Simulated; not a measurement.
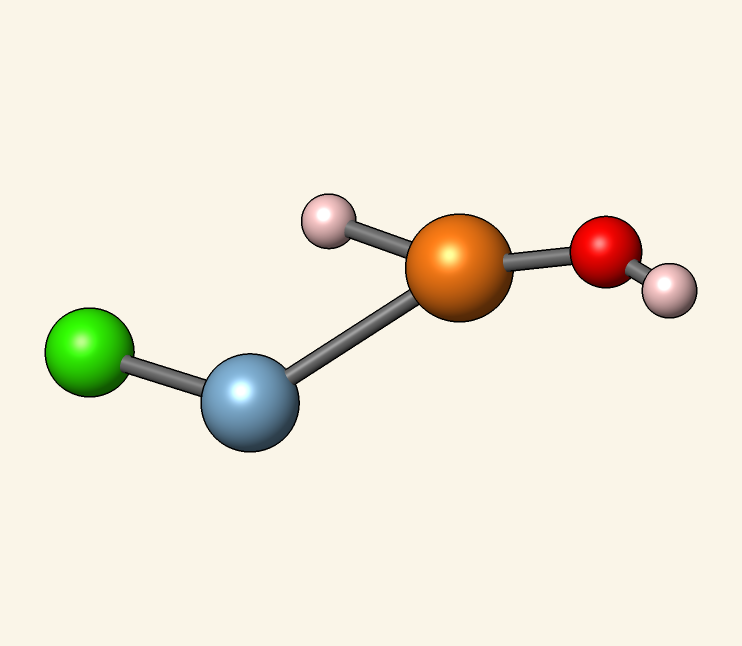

Ball-and-stick drawing of a structure. Every bond is drawn as one stick, whatever its order. Colours: oxygen red, magnesium orange, aluminium light blue, chlorine green, hydrogen pink.

Identify the structure.

It has 6 atoms: 1 aluminium, 1 chlorine, 2 hydrogen, 1 magnesium and 1 oxygen (AlClH₂MgO). The point group is Cs. All atoms lie on one plane. Coordination, clear cases only: 1 O bent; 1 Al bent.

More results for the same structure follow; atom numbers are the same in all pictures, views and colours differ. The geometry was computed by an optimisation with PBE0-D4/def2-TZVP. No frequency run is at hand to confirm it as a minimum.

## Dipole moment

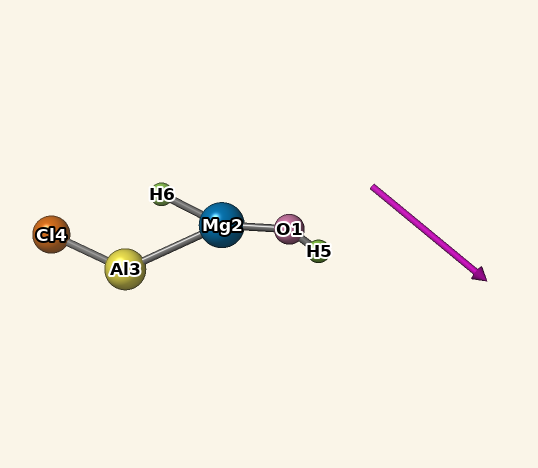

The arrow beside the molecule shows the direction of the dipole moment, from the negative to the positive end (its length means nothing). No frequency run is at hand to confirm it as a minimum. Level of theory: RKS PBE0-D4/def2-TZVP.

Question: How large is the dipole moment?

Answer: 1.57 D; it points from the side of Cl4 to the side of H5 (the outermost atoms at the two ends).

## Electronic properties

No frequency run is at hand to confirm it as a minimum. Level of theory: RKS PBE0-D4/def2-TZVPP.

What does the calculation give?

- HOMO energy (Kohn–Sham orbital): −6.37 eV
- LUMO energy (Kohn–Sham orbital): −2.26 eV
- HOMO–LUMO gap: 4.11 eV

## Charges

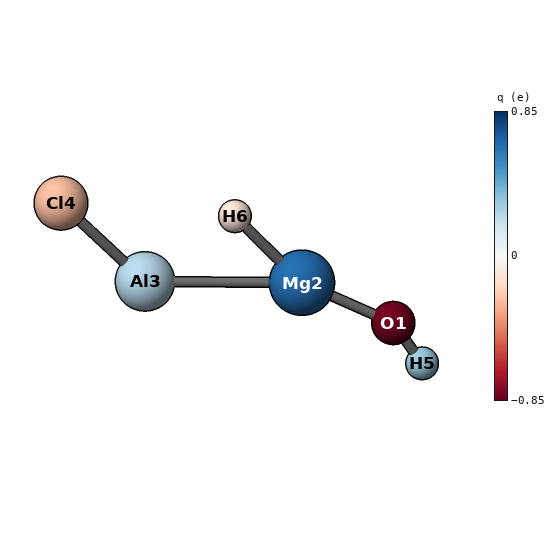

Atoms are coloured by their Mulliken charges. No frequency run is at hand to confirm it as a minimum. Properties computed with RKS PBE0-D4/def2-TZVP.

List the Mulliken charges.

| atom | value (e) |
| --- | --- |
| O1 | −0.82 |
| Mg2 | 0.65 |
| Al3 | 0.24 |
| Cl4 | −0.26 |
| H5 | 0.31 |
| H6 | −0.12 |

Mulliken values depend strongly on the basis set and can even reverse the polarity of a bond.

Wall-clock times with 6 atoms in the input: PBE0-D4/def2-TZVPP, 2.8 s; PBE0-D4/def2-TZVP, 35 s. They ran on 2 threads of Arm Neoverse V2. Launch command: `dft run in.yaml --threads 2 --pin off --events-out ev --progress --plain --max-ram 4352MiB`. The times give a sense of scale, and aren't a controlled comparison. The hosts were shared with other jobs. The program was a development build.
